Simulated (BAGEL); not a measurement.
**UHF/aug-cc-pVDZ (density fitting with qzvpp-jkfit) run of C2H3Si (SMILES C#C[SiH2])**

What is the energy change on altering one bond length of C2H3Si at UHF/aug-cc-pVDZ (density fitting with qzvpp-jkfit)? 

The calculation is run with BAGEL 1.2.2.

1 further run of the same task is left out (set aside as unsound or not needed).

## Step 1: The system as given

C2H3Si has 6 atoms, charge 0, and is taken as a doublet. As SMILES, `C#C[SiH2]`. The coordinates come from a PBE0-D4/def2-TZVP relaxation.

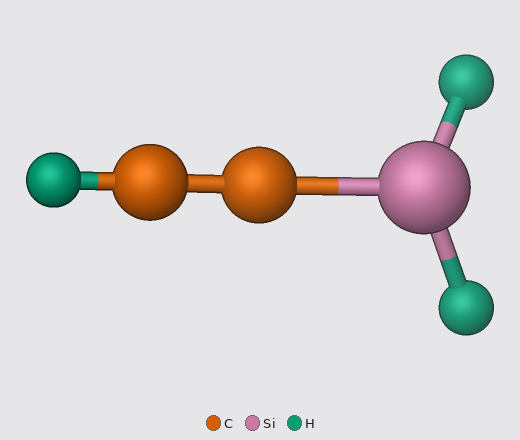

The structure, seen from a chosen angle (carbon orange, silicon pink, hydrogen teal).

## Step 2: A single-point energy at UHF/aug-cc-pVDZ (density fitting with qzvpp-jkfit)

Input file input.json:

```json
{ "bagel": [

{
  "title": "molecule",
  "basis": "aug-cc-pvdz.json",
  "df_basis": "qzvpp-jkfit",
  "angstrom": "true",
  "geometry": [
    { "atom": "C", "xyz": [    1.019700,   -1.302300,    0.535000 ] },
    { "atom": "C", "xyz": [    0.376000,   -0.354500,    0.145700 ] },
    { "atom": "Si", "xyz": [   -0.444500,    1.136900,   -0.449500 ] },
    { "atom": "H", "xyz": [    1.575400,   -2.144400,    0.879400 ] },
    { "atom": "H", "xyz": [   -1.137600,    0.894600,   -1.738800 ] },
    { "atom": "H", "xyz": [   -1.346900,    1.705600,    0.581800 ] }
  ]
},
{
  "title": "uhf",
  "nopen": 1
},
{
  "title": "print",
  "file": "orbitals.molden",
  "orbitals": "true"
}

]}
```

The basis set aug-cc-pVDZ is read from a file made from the Basis Set Exchange's data (not shown).

On the command line:

```sh
$ BAGEL_NUM_THREADS=1 BAGEL input.json > input.out
```

Standard output:

```text
* using 1 threads per process

  ===============================================================
  ===============================================================

  *** Geometry ***

  { "atom" : "C", "xyz" : [      1.926954,     -2.460990,      1.011003 ] },
  { "atom" : "C", "xyz" : [      0.710537,     -0.669908,      0.275333 ] },
  { "atom" : "Si", "xyz" : [     -0.839983,      2.148430,     -0.849432 ] },
  { "atom" : "H", "xyz" : [      2.977075,     -4.052329,      1.661825 ] },
  { "atom" : "H", "xyz" : [     -2.149752,      1.690549,     -3.285856 ] },
  { "atom" : "H", "xyz" : [     -2.545272,      3.223117,      1.099443 ] },

  Number of auxiliary basis functions:      332

  Since a DF basis is specified, we compute 2- and 3-index integrals:
    o Being stored without compression. Storage requirement is 0.027 GB

  Number of basis functions:      100
  Number of electrons      :       29

    * METHOD: MOLECULE                             0.10

  *** Open-shell HF ***

  === Nuclear Repulsion ===
    75.7625609477

      * DIIS with orbital gradients will be used.

  === UHF iteration (aug-cc-pvdz.json) ===
      0       -366.07947383          0.03762139           0.06
      1       -366.23772818          0.02787709           0.06
      2       -366.29374796          0.01396386           0.06
      3       -366.31878145          0.00377918           0.06
      4       -366.32112196          0.00139171           0.06
      5       -366.32199465          0.00039467           0.06
      6       -366.32217594          0.00010486           0.06
      7       -366.32224468          0.00006437           0.06
      8       -366.32231401          0.00004780           0.06
      9       -366.32242562          0.00003306           0.06
     10       -366.32251527          0.00002649           0.06
     11       -366.32261161          0.00002078           0.06
     12       -366.32268776          0.00001217           0.06
     13       -366.32270976          0.00000636           0.06
     14       -366.32271692          0.00000317           0.06
     15       -366.32271956          0.00000198           0.06
     16       -366.32272079          0.00000139           0.06
     17       -366.32272172          0.00000102           0.06
     18       -366.32272227          0.00000070           0.06
     19       -366.32272242          0.00000056           0.06
     20       -366.32272249          0.00000049           0.06
     21       -366.32272251          0.00000041           0.06
     22       -366.32272251          0.00000040           0.06
     23       -366.32272251          0.00000037           0.06
     24       -366.32272251          0.00000033           0.06
     25       -366.32272253          0.00000026           0.06
     26       -366.32272254          0.00000016           0.06
     27       -366.32272255          0.00000013           0.06
     28       -366.32272256          0.00000007           0.06
     29       -366.32272256          0.00000004           0.06
     30       -366.32272256          0.00000002           0.06
     31       -366.32272256          0.00000001           0.06
     32       -366.32272256          0.00000001           0.06
    * SCF iteration converged.

    * S^2 (UHF) is 0.8448

    * Permanent dipole moment:
           (   -0.112518,     0.169077,    -0.069253) a.u.

    * METHOD: UHF                                  2.08

    * METHOD: PRINT                                0.02

  ===============================================================
```

Run time: 2.4 s. Hardware: 1 thread of Arm Neoverse V2, shared host; peak memory 0.095 GiB.

## Step 3: The distorted shape

Input file job.json:

```json
{ "bagel" : [

{
  "title" : "molecule",
  "basis" : "aug-cc-pvdz.json",
  "df_basis" : "qzvpp-jkfit",
  "angstrom" : true,
  "geometry" : [
    { "atom" : "C", "xyz" : [    1.290425,   -1.472913,    0.225605 ] },
    { "atom" : "C", "xyz" : [    0.646725,   -0.525113,   -0.163695 ] },
    { "atom" : "Si", "xyz" : [   -0.173775,    0.966287,   -0.758895 ] },
    { "atom" : "H", "xyz" : [    1.846125,   -2.315013,    0.570005 ] },
    { "atom" : "H", "xyz" : [   -0.866875,    0.723987,   -2.048195 ] },
    { "atom" : "H", "xyz" : [   -1.346900,    1.705600,    0.581800 ] }
  ]
},
{
  "title" : "uhf",
  "nopen" : 1
},
{
  "title" : "print",
  "file" : "orbitals.molden",
  "orbitals" : true
}

]}
```

The basis set aug-cc-pVDZ is read from a file made from the Basis Set Exchange's data (not shown).

On the command line:

```sh
$ BAGEL_NUM_THREADS=1 BAGEL job.json > job.out
```

Standard output:

```text
* using 1 threads per process

  ===============================================================
  ===============================================================

  *** Geometry ***

  { "atom" : "C", "xyz" : [      2.438550,     -2.783402,      0.426332 ] },
  { "atom" : "C", "xyz" : [      1.222133,     -0.992320,     -0.309339 ] },
  { "atom" : "Si", "xyz" : [     -0.328387,      1.826018,     -1.434104 ] },
  { "atom" : "H", "xyz" : [      3.488671,     -4.374741,      1.077153 ] },
  { "atom" : "H", "xyz" : [     -1.638156,      1.368137,     -3.870528 ] },
  { "atom" : "H", "xyz" : [     -2.545272,      3.223117,      1.099443 ] },

  Number of auxiliary basis functions:      332

  Since a DF basis is specified, we compute 2- and 3-index integrals:
    o Being stored without compression. Storage requirement is 0.027 GB

  Number of basis functions:      100
  Number of electrons      :       29

    * METHOD: MOLECULE                             0.10

  *** Open-shell HF ***

  === Nuclear Repulsion ===
    74.3745479444

      * DIIS with orbital gradients will be used.

  === UHF iteration (aug-cc-pvdz.json) ===
      0       -366.02612235          0.03838291           0.06
      1       -366.18571779          0.03004772           0.06
      2       -366.24813577          0.01557682           0.06
      3       -366.27897196          0.00406268           0.06
      4       -366.28158678          0.00141092           0.06
      5       -366.28249015          0.00038423           0.06
      6       -366.28265435          0.00010654           0.06
      7       -366.28271484          0.00006057           0.06
      8       -366.28276720          0.00004509           0.06
      9       -366.28285067          0.00003269           0.06
     10       -366.28292796          0.00002672           0.06
     11       -366.28300741          0.00002142           0.06
     12       -366.28309942          0.00001337           0.06
     13       -366.28312338          0.00000799           0.06
     14       -366.28313172          0.00000667           0.06
     15       -366.28313789          0.00000506           0.06
     16       -366.28314067          0.00000409           0.06
     17       -366.28314297          0.00000310           0.06
     18       -366.28314438          0.00000230           0.06
     19       -366.28314472          0.00000137           0.06
     20       -366.28314459          0.00000061           0.06
     21       -366.28314462          0.00000046           0.06
     22       -366.28314464          0.00000042           0.06
     23       -366.28314469          0.00000030           0.06
     24       -366.28314472          0.00000023           0.06
     25       -366.28314475          0.00000012           0.06
     26       -366.28314476          0.00000007           0.06
     27       -366.28314476          0.00000004           0.06
     28       -366.28314476          0.00000003           0.06
     29       -366.28314476          0.00000002           0.06
     30       -366.28314476          0.00000001           0.06
    * SCF iteration converged.

    * S^2 (UHF) is 0.8366

    * Permanent dipole moment:
           (   -0.326088,     0.366564,     0.128551) a.u.

    * METHOD: UHF                                  1.91

    * METHOD: PRINT                                0.02

  ===============================================================
```

Run time: 2.2 s. Hardware: 1 thread of Arm Neoverse V2, shared host; peak memory 0.095 GiB.

## Step 4: Results

Level: UHF/aug-cc-pVDZ (density fitting with qzvpp-jkfit).

| quantity | value |
| --- | --- |
| first shape: total energy | -366.32272 Eh |
| first shape: dipole moment | 0.55 D |
| first shape: ⟨S²⟩ | 0.845 |
| distorted shape: total energy | -366.28314 Eh |
| distorted shape: dipole moment | 1.29 D |
| distorted shape: ⟨S²⟩ | 0.837 |
| energy change with the Si3–H6 bond stretched from 1.484 to 1.929 Å | 1.077 eV |

With the Si3–H6 bond stretched from 1.484 to 1.929 Å the energy rises by 1.08 eV (25 kcal/mol). The first shape isn't relaxed at this level, so the change isn't measured from a minimum.
